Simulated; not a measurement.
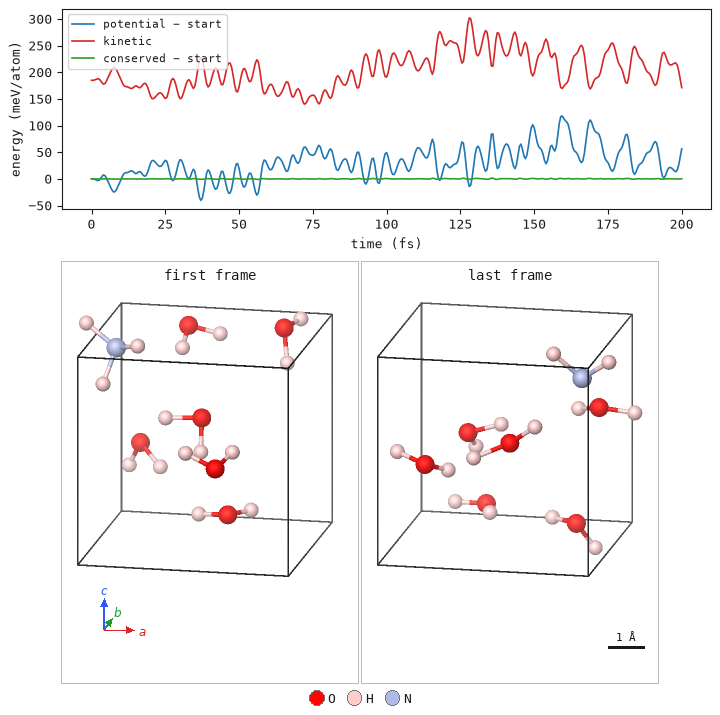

A Born-Oppenheimer molecular dynamics run of a periodic cell with 6 H2O + 1 NH3 at 0.949 g/cm³, 200 fs long. It starts from the last geometry of an earlier run, with fresh velocities. A ball-and-stick model of the simulation cell, seen slightly off an axis.

Level of theory: DFT PBE, scalar-relativistic, plane waves, PAW. Run with plane-wave cutoff 420 eV; k-point mesh 1 × 1 × 1; Fermi-Dirac smearing 0.05 eV; low-accuracy preset; Nosé-Hoover thermostat (NVT); set temperature 1500 K; time step 0.5 fs; thermostat time 50.0 fs.

Input
```yaml
accuracy: low
crystal:
  lattice:
    - [6.02765, 0.0, 0.0]
    - [0.0, 6.02765, 0.0]
    - [0.0, 0.0, 6.02765]
  atoms:
    - { symbol: O, position: [0.81096022, 0.79152718, 0.97323142] }
    - { symbol: H, position: [0.85923626, 0.94125527, 0.98051014] }
    - { symbol: H, position: [0.83272948, 0.75726201, 0.8147535] }
    - { symbol: O, position: [0.48983513, 0.45384955, 0.61098777] }
    - { symbol: H, position: [0.32276532, 0.43285243, 0.60754881] }
    - { symbol: H, position: [0.49250106, 0.4185965, 0.45636498] }
    - { symbol: O, position: [0.65473475, 0.9664962, 0.50124901] }
    - { symbol: H, position: [0.51115639, 0.98057756, 0.56506333] }
    - { symbol: H, position: [0.70850206, 1.1004589, 0.54971483] }
    - { symbol: O, position: [0.34745084, 0.83858294, 0.94866582] }
    - { symbol: H, position: [0.34994479, 0.68609718, 0.8809702] }
    - { symbol: H, position: [0.49127384, 0.86986387, 0.90796103] }
    - { symbol: O, position: [0.62410699, 0.40232933, 0.16568698] }
    - { symbol: H, position: [0.47537502, 0.45396869, 0.14796662] }
    - { symbol: H, position: [0.70884366, 0.5282446, 0.16019264] }
    - { symbol: O, position: [0.11514114, -0.14276801, 0.36806678] }
    - { symbol: H, position: [0.04939227, -0.08231683, 0.2412529] }
    - { symbol: H, position: [0.23259348, -0.25582232, 0.28677911] }
    - { symbol: "N", position: [0.11370682, 0.31089608, 0.96567419] }
    - { symbol: H, position: [-0.03333714, 0.33684256, 1.06956172] }
    - { symbol: H, position: [0.06885276, 0.22363199, 0.81115839] }
    - { symbol: H, position: [0.24182121, 0.18401789, 1.01293125] }
basis:
  ecutwfc: 420.0
kpoints:
  mp_grid: { grid: [1, 1, 1] }
hamiltonian:
  xc: pbe
scf:
  occupations: { method: fermi_dirac, width: 0.05 }
  lower_state_search: "off"
md:
  timestep: 0.5
  n_steps: 400
  ensemble: nvt_nose_hoover
  temperature: 1500.0
  initial_velocities: maxwell_boltzmann
  seed: 675192
  nose_hoover: { tau: 50.0, chain_length: 3 }
```

Launched with:
```bash
dft run input.yaml --threads 1 --pin off --max-ram 3072MiB --backend cpu --events-out ev --progress --plain --runs-dir out
```

### Check the integration.

The conserved quantity stays between −0.81 and 1.7 meV per atom of its start. A straight-line fit has a slope that amounts to +0.38 meV per atom over 200 fs (0.2 % of the mean kinetic energy), and the ripple about it is 1.2 % of the kinetic energy's fluctuation. With a drift under 2 % and a ripple under 7 %, the integration is accurate. The mean temperature in the second half is 1841 K (standard deviation 226 K). The potential energy in the second half lies on average 45.9 meV per atom above the first frame.

Limits of the set-up: the program's low-accuracy preset was used; the periodic images lie only 6.0 Å apart, so the values are limited by the cell's size.

The run took 5.3 min on 1 thread of AMD EPYC 7R43 64-Core Processor (Zen 3), with other jobs on the host, peak memory 0.43 GiB.
